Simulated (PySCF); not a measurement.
```xyz
17

C     2.3036   -1.0421    0.0409
O     1.5147    0.1130    0.1235
B     0.1623    0.1455    0.1864
O    -0.4418    1.3510    0.2591
C     0.2552    2.5799    0.2853
Si   -1.0896   -1.3904    0.1794
C    -2.8012   -0.7743    0.7822
O    -3.1821   -0.8462    1.9240
H     1.6935   -1.9485   -0.0121
H     2.9507   -1.0915    0.9202
H     2.9271   -0.9760   -0.8539
H    -0.4491    3.3484    0.6038
H     0.6341    2.8183   -0.7110
H     1.0964    2.5329    0.9787
H    -0.7619   -2.5340    1.0471
H    -1.3585   -1.9883   -1.1436
H    -3.4605   -0.2856    0.0295
```

Geometry: GFN2-xTB.

These are results of PBE0/pcSseg-1, SCF density, gas phase, non-relativistic (PySCF), not measurements.

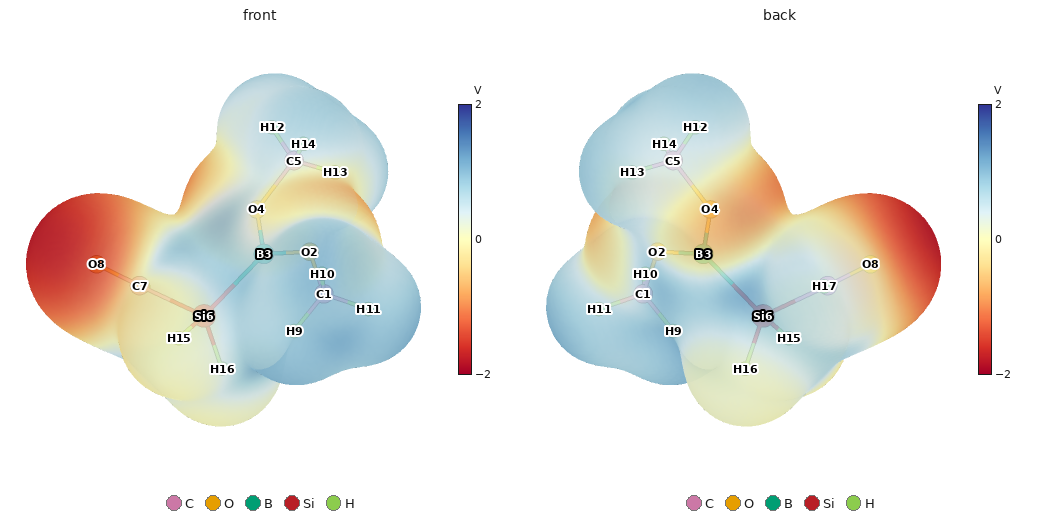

C$_{3}$H$_{9}$BO$_{3}$Si (SMILES COB(OC)[SiH2]C=O). The electrostatic potential painted on the density surface at 0.002 e/bohr³, seen from the front and from behind; the colour scale runs from red (negative) to blue (positive).

Question: Which sites attract a positive test charge, and which a negative one?

Answer: A positive charge is drawn to the negative regions and a negative charge to the positive ones. The most negative region (about −1.8 V) lies over O8, the most positive (about +1.1 V) over C1, Si6 and H9. O8 is a likely acceptor of a hydrogen bond.

The PBE0/pcSseg-1 NMR shielding run behind this (17 atoms in its input) took 68 s of wall time on one thread of Arm Neoverse N1, with a peak memory of 0.84 GiB. The host was shared, so the time is rough.
